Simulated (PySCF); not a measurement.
C4H10FNSi2

```yaml
atoms:
  - { symbol: F, position_ang: [-0.8232, 1.1071, 2.4875] }
  - { symbol: Si, position_ang: [-1.1120, -0.0040, 1.3409] }
  - { symbol: Si, position_ang: [-2.7615, 0.2579, -0.2485] }
  - { symbol: C, position_ang: [-1.1052, 0.3625, -1.2292] }
  - { symbol: N, position_ang: [-0.2000, 0.3456, -0.0769] }
  - { symbol: C, position_ang: [1.1902, 0.3125, -0.3418] }
  - { symbol: C, position_ang: [2.1629, 0.0346, 0.7567] }
  - { symbol: C, position_ang: [1.9514, -0.9881, -0.3222] }
  - { symbol: H, position_ang: [-0.7793, -1.2159, 2.0881] }
  - { symbol: H, position_ang: [-3.5775, -0.8869, -0.6671] }
  - { symbol: H, position_ang: [-3.5691, 1.4736, -0.3887] }
  - { symbol: H, position_ang: [-0.9487, 1.2711, -1.8188] }
  - { symbol: H, position_ang: [-0.9135, -0.4874, -1.8934] }
  - { symbol: H, position_ang: [1.4839, 1.0385, -1.0977] }
  - { symbol: H, position_ang: [3.0904, 0.5868, 0.7727] }
  - { symbol: H, position_ang: [1.7644, -0.1748, 1.7371] }
  - { symbol: H, position_ang: [2.7365, -1.1460, -1.0462] }
  - { symbol: H, position_ang: [1.4016, -1.8807, -0.0641] }
```

Geometry: GFN2-xTB.

These are results of PBE0/pcSseg-1, SCF density, gas phase, non-relativistic in PySCF, not measurements.

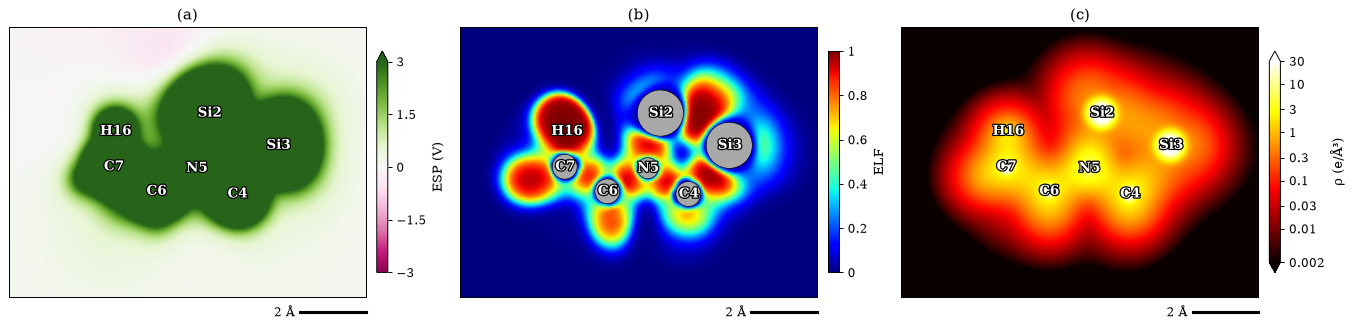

Figure 1. (a) molecular electrostatic potential; (b) electron localisation function; (c) electron density on the plane of atoms Si2, Si3 and C4. Grey discs cover the atomic cores in the ELF map.

**Interpret the plot.**

The section cuts through Si, C, N and H sites.
C–N (1.42 Å): the density is about 2 e/Å³ at the midpoint; the ELF peaks at about 0.95 between the atoms: localised, covalent bonding.
C–C (1.49 Å): the density is about 1.6 e/Å³ at the midpoint; the ELF peaks at about 0.90 between the atoms (a covalent bond).
Si–N (1.72 Å): ρ at the midpoint is about 1.1 e/Å³; the ELF peaks at about 0.90 between the atoms; a shared but strongly polarised pair.
C–Si (1.93 Å): the density is about 0.89 e/Å³ at the midpoint; the ELF peaks at about 0.95 between the atoms, as expected for localised, covalent bonding.
Si–Si (2.31 Å): the density is about 0.64 e/Å³ at the midpoint; the ELF peaks at about 0.95 between the atoms (localised, covalent bonding).
In this plane, outside the dense part of the molecule, the potential is most negative (−0.4 V) near F1, which lies off the plane.

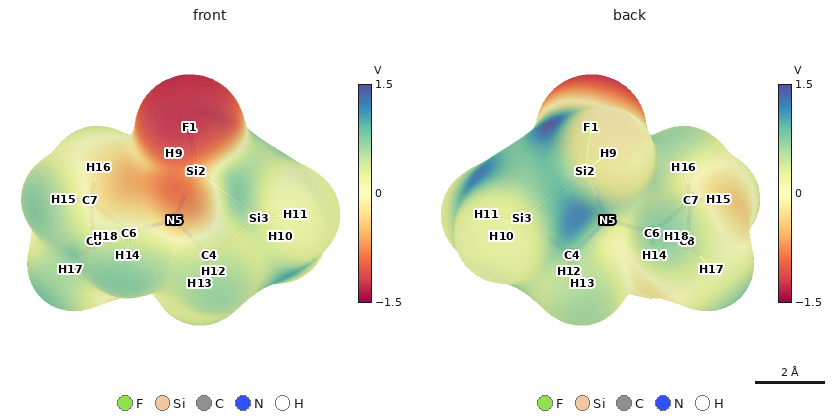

Figure 2. The molecular electrostatic potential painted on the density surface at 0.002 e/bohr³, seen from the front and from behind; the colour scale runs from red (negative) to blue (positive).

**Which sites attract a positive test charge, and which a negative one?**

A positive charge is drawn to the negative regions and a negative charge to the positive ones. The most negative region (about −1.3 V, or −30 kcal/mol for a unit charge) lies over F1, the most positive (about +1.3 V, or +30 kcal/mol for a unit charge) over Si2 and Si3.

**How polar is the molecule by this calculation?**

Its dipole moment is 2.02 D.

Timing: the PBE0/pcSseg-1 NMR shielding run behind this (18 atoms in its input) took 74 s of wall time on one thread of Arm Neoverse N1, with a peak memory of 0.9 GiB. The host was shared with other jobs, which can slow a run.
